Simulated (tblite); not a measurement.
## Frequency calculation of HfZn$_{2}$H$_{3}$O$_{4}$F$_{3}$

HfZn$_{2}$H$_{3}$O$_{4}$F$_{3}$, computed with GFN2-xTB harmonic vibrations, gas phase (tblite 0.8.0).

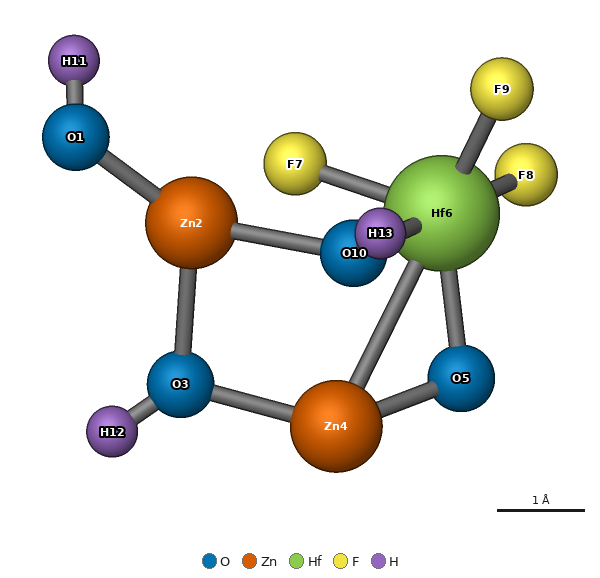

Fig. 1: The structure (ball-and-stick view, seen at a tilt; atoms are numbered from 1 in the order of the input). Sticks mark near contacts. Bond lengths as drawn: F–Hf 1.87 to 1.90 Å, Hf–O 1.92 to 2.16 Å, Hf–Zn 2.82 Å, H–O 0.96 to 0.97 Å and O–Zn 1.72 to 2.03 Å.

The input:
```
{"job": {"kind": "ir", "xc": "GFN2-xTB", "basis": "xTB"}, "charge": 0, "multiplicity": 1}
O     -0.862325     1.123124     2.670087
Zn    -0.334991     0.197740     1.323165
O     -0.497507    -1.732643     1.172338
Zn     0.553495    -2.046882    -0.334763
O      0.556763    -1.501409    -1.977393
Hf     0.188091     0.372336    -1.742424
F     -1.333282     0.682017    -0.649355
F     -0.660343     0.647776    -3.383166
F      1.095727     2.004078    -1.837102
O      1.282491     0.131679     0.101889
H     -1.347798     1.928572     2.482233
H     -0.787276    -2.335576     1.864364
H      2.146956     0.529189     0.310125
```

The first line tells a small driver script what to run in tblite; the rest is the geometry in Å.

Launch command:
```bash
OMP_NUM_THREADS=1 python <driver script> task.json out
```

The program's output:
```
mode    cm-1     km/mol
  1      31.1      1.51
  2      52.7      6.39
  3      63.5      3.44
  4      72.3      1.98
  5      77.0      0.27
  6      92.1      5.87
  7     104.5      0.72
  8     113.3     55.48
  9     123.9     39.55
 10     143.9     60.98
 11     150.3     14.85
 12     161.7     22.11
 13     189.1     60.18
 14     206.7     30.83
 15     231.6     23.11
 16     260.9     33.39
 17     283.1    177.22
 18     314.8     29.10
 19     323.0    110.83
 20     382.7     39.65
 21     412.6     23.56
 22     436.9     61.75
 23     465.9     72.00
 24     467.2     76.57
 25     487.2     50.61
 26     498.8     21.55
 27     514.3    264.92
 28     673.2    144.63
 29     730.0    151.83
 30     816.3    117.18
 31    3316.0     39.55
 32    3538.1     65.69
 33    3611.8     63.45
```

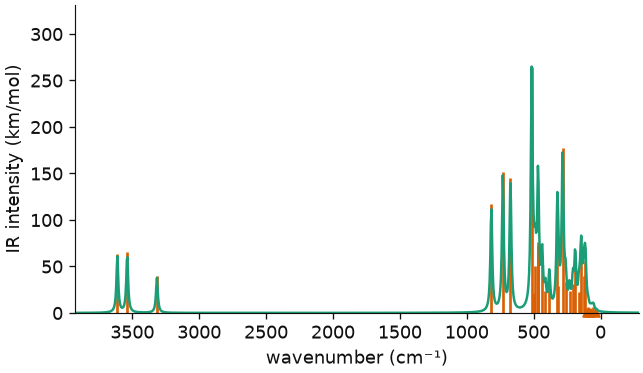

Fig. 2: Harmonic infrared spectrum, unscaled: sticks (degenerate modes added up, dark ones marked on the axis) with a Lorentzian envelope of 16 cm⁻¹ full width, scaled to the tallest stick. 33 modes from 31 to 3612 cm⁻¹, none imaginary. The strongest line is at 514 cm⁻¹ (265 km/mol).

Results in brief:

```tsv
quantity	value
outcome	converged
hardware	1 CPU thread, shared host
wall time	0.83 s
peak memory	0.17 GiB
```

Hardware: one thread of Intel Xeon at 2.7 GHz. The machine was shared with other jobs.
